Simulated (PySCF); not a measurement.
```xyz
2

Fr    0.0000    0.0000   -0.8621
Se    0.0000    0.0000    2.4059
```

Computed with PBE0/cc-pVTZ-DK/X2C, spin-free X2C-1e, Gaussian nucleus, at a bond length of 3.268 Å (PySCF).

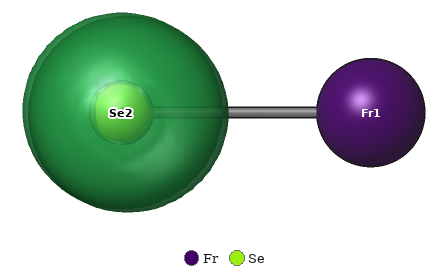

FrSe (doublet). Isosurfaces of the spin density (α minus β) at +0.015 (green) and −0.015 e/Å³ (red), seen from one side.

### Which atoms carry the spin?

The unpaired spin (1 electron) lies mostly on Se2 (about 1.0), in electrons by Hirshfeld's partition.
